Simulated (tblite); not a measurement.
# GFN2-xTB run of BSiNH3OF (SMILES NB1O[SiH]1F)

Aim: the energy change on altering one bond length of BSiNH3OF at GFN2-xTB, from 2 runs. 

The calculation is run with tblite 0.8.0.

39 further runs of the same task are left out: 39 set aside as unsound or not needed.

## 1. Starting point

The species is BSiNH3OF (8 atoms), meant as a singlet with charge 0. SMILES: `NB1O[SiH]1F`. The shape is that of a GFN2-xTB optimisation.

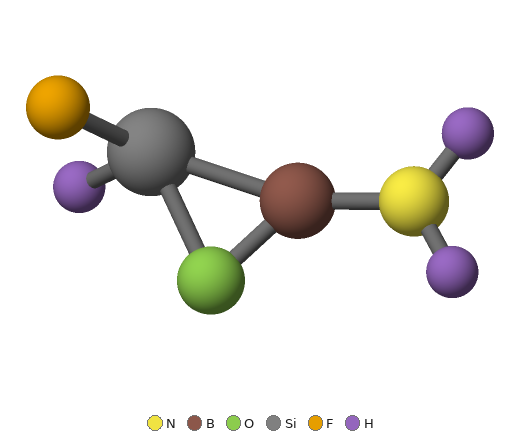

The structure, seen from a chosen angle (nitrogen yellow, boron brown, oxygen green, silicon grey, fluorine amber, hydrogen purple).

## 2. Energy and forces at GFN2-xTB

File job.py:

```python
import json
import numpy as np
from tblite.interface import Calculator
from tblite.interface import symbols_to_numbers

geometry = """
N      0.520180     1.166040     1.187130
B      0.193350     0.233860     0.226110
O      0.718380    -0.959690    -0.154030
Si    -0.691340    -0.665930    -1.151710
F     -1.762370    -1.824460    -0.770500
H      0.013290     2.015390     1.356130
H      1.301800     1.033990     1.807290
H     -0.293290    -0.999200    -2.500410
"""
lines = [l.split() for l in geometry.strip().splitlines()]
symbols = [l[0] for l in lines]
numbers = np.array(symbols_to_numbers(symbols))
positions = np.array([l[1:4] for l in lines], float) / 0.5291772

calc = Calculator("GFN2-xTB", numbers, positions, charge=0, uhf=0)
calc.set("accuracy", 0.1)
calc.add("spin-polarization", 1.0)
result = calc.singlepoint()

print(f"total energy: {result.get('energy') * 27.211386:.8f} eV")
eps = np.atleast_2d(result.get("orbital-energies")) * 27.211386
occ = np.atleast_2d(result.get("orbital-occupations"))
filled = occ.sum(axis=0) if eps.shape[0] == 1 else occ[0]
homo = np.nonzero(filled > 0.5)[0].max()
print("  MO   occupation   energy/eV")
for i in range(max(0, homo - 4), min(eps.shape[1], homo + 5)):
    print(f"{i + 1:4d} {filled[i]:10.4f} {eps[0, i]:12.4f}")
mu = result.get("dipole") * 2.541746
print(f"dipole: {np.linalg.norm(mu):.4f} D, components " + " ".join(f"{c:.4f}" for c in mu))
q = result.get("charges")
g = result.get("gradient")
print("atom     charge      dE/dx        dE/dy        dE/dz   (Eh/bohr)")
for i, s in enumerate(symbols):
    print(f"{s:<2}{i + 1:<3} {q[i]:9.4f} {g[i, 0]:12.7f} {g[i, 1]:12.7f} {g[i, 2]:12.7f}")
print(f"gradient norm {np.linalg.norm(g):.6f} Eh/bohr")
out = {k: np.asarray(result.get(k)).tolist() for k in ("energy", "gradient", "charges", "dipole", "orbital-energies", "orbital-occupations")}
out.update(symbols=symbols, positions=(positions * 0.529177210903).tolist())
json.dump(out, open("results.json", "w"))
```

Command:

```bash
$ python job.py
```

Standard output:

```text
------------------------------------------------------------
  cycle        total energy    energy error   density error
------------------------------------------------------------
      1     -16.00833018319  -1.6127906E+01   3.1657488E-01
      2     -16.30220525008  -2.9387507E-01   1.3019320E-01
      3     -16.31045661686  -8.2513668E-03   6.9326285E-02
      4     -16.31068203024  -2.2541338E-04   3.2696421E-02
      5     -16.31661899902  -5.9369688E-03   1.7553001E-02
      6     -16.31644165746   1.7734156E-04   1.2234662E-02
      7     -16.31673000262  -2.8834516E-04   6.1648202E-03
      8     -16.31708282879  -3.5282617E-04   1.3007365E-03
      9     -16.31707686383   5.9649553E-06   1.0171360E-03
     10     -16.31708451179  -7.6479592E-06   1.3429493E-04
     11     -16.31708453742  -2.5629149E-08   9.2106502E-05
     12     -16.31708466760  -1.3018176E-07   2.5814481E-05
     13     -16.31708467234  -4.7350106E-09   4.7343791E-06
     14     -16.31708467248  -1.3890400E-10   2.6855318E-06
     15     -16.31708467258  -1.0131984E-10   2.8019205E-07
------------------------------------------------------------

 total:                                   0.017 sec
total energy: -444.01048942 eV
  MO   occupation   energy/eV
  10     1.0000     -13.0936
  11     1.0000     -12.7913
  12     1.0000     -12.0382
  13     1.0000     -11.3619
  14     1.0000      -9.6244
  15     0.0000      -5.6428
  16     0.0000      -5.0441
  17     0.0000      -3.1183
  18     0.0000      -2.4262
dipole: 4.3008 D, components 0.5613 4.1216 1.0929
atom     charge      dE/dx        dE/dy        dE/dz   (Eh/bohr)
N 1     -0.3427   -0.0001549    0.0000431    0.0000893
B 2      0.3162    0.0003531   -0.0003730    0.0000180
O 3     -0.4959    0.0000551    0.0002704    0.0002536
Si4      0.5171   -0.0003571    0.0001337   -0.0002923
F 5     -0.2851    0.0000376   -0.0000036    0.0000248
H 6      0.1687    0.0000963   -0.0001286   -0.0000681
H 7      0.1828   -0.0000317    0.0000868   -0.0000364
H 8     -0.0612    0.0000017   -0.0000289    0.0000110
gradient norm 0.000844 Eh/bohr
```

It took 0.45 s on 1 thread of Intel Xeon at 2.50GHz (Skylake/Cascade Lake), shared host.

## 3. The distorted shape at the same level

File xtb_job.py:

```python
# GFN2-xTB energy and gradient with ASE
import json
import numpy as np
from ase import Atoms
from ase.units import Bohr
from tblite.ase import TBLite
from ase.units import Hartree
from ase.units import Debye

molecule = Atoms(["N", "B", "O", "Si", "F", "H", "H", "H"], positions=Bohr * np.array([
    [1.291787, 3.084220, 3.151322],
    [0.365379, 0.441931, 0.427286],
    [1.357541, -1.813551, -0.291075],
    [-1.306443, -1.258425, -2.176416],
    [-3.330397, -3.447730, -1.456034],
    [0.333903, 4.689259, 3.470686],
    [2.768834, 2.834682, 4.323255],
    [-0.554238, -1.888214, -4.725090],
]))
start = molecule.get_positions()

molecule.calc = TBLite(
    method="GFN2-xTB",
    charge=0,
    accuracy=0.1,
    spin_polarization=1.0,
    verbosity=0,
)
print(f"Potential energy: {molecule.get_potential_energy() / Hartree:.6f} Eh")
print(f"Dipole: {np.linalg.norm(molecule.get_dipole_moment()) / Debye:.4f} D")
print("Charges:", np.round(molecule.get_charges(), 4))
print("Forces (eV/angstrom):")
for a, F in zip(molecule, molecule.get_forces()):
    print(f"{a.symbol:<2} {F[0]:11.6f} {F[1]:11.6f} {F[2]:11.6f}")
json.dump(dict(energy=molecule.get_potential_energy(), forces=molecule.get_forces().tolist(), dipole=molecule.get_dipole_moment().tolist(), charges=molecule.get_charges().tolist(),
               symbols=molecule.get_chemical_symbols(), start=start.tolist(), final=molecule.positions.tolist()), open("results.json", "w"))
```

Command:

```bash
$ python xtb_job.py
```

Standard output:

```text
Potential energy: -16.199948 Eh
Dipole: 2.2315 D
Charges: [-0.4358  0.3267 -0.4361  0.5498 -0.2609  0.1408  0.1421 -0.0267]
Forces (eV/angstrom):
N    -0.662223   -2.679373   -2.638717
B     1.439195    2.108256    2.854667
O    -0.156876    1.215144    0.723958
Si   -0.292394   -0.118752   -0.045998
F     0.153103    0.210467   -0.058497
H    -0.237122   -0.379123   -0.438724
H    -0.191901   -0.398412   -0.411130
H    -0.051782    0.041794    0.014442
```

Run time: 0.46 s. Hardware: 1 thread of Intel Xeon at 2.50GHz (Skylake/Cascade Lake), shared host.

## 4. What came out

Level: GFN2-xTB.

| quantity | value |
| --- | --- |
| first shape: total energy | -16.31708 Eh |
| first shape: dipole moment | 4.30 D |
| first shape: HOMO energy | -9.62 eV |
| first shape: LUMO energy | -5.64 eV |
| first shape: HOMO–LUMO gap | 3.98 eV |
| first shape: largest force on an atom | 0.026 eV/Å |
| distorted shape: total energy | -16.19995 Eh |
| distorted shape: dipole moment | 2.23 D |
| distorted shape: largest force on an atom | 3.830 eV/Å |
| energy change with the N1–B2 bond stretched from 1.378 to 2.067 Å | 3.187 eV |

With the N1–B2 bond stretched from 1.378 to 2.067 Å the energy rises by 3.19 eV (308 kJ/mol). Mulliken charges (distorted shape) run from -0.44 on O3 to +0.55 on Si4.
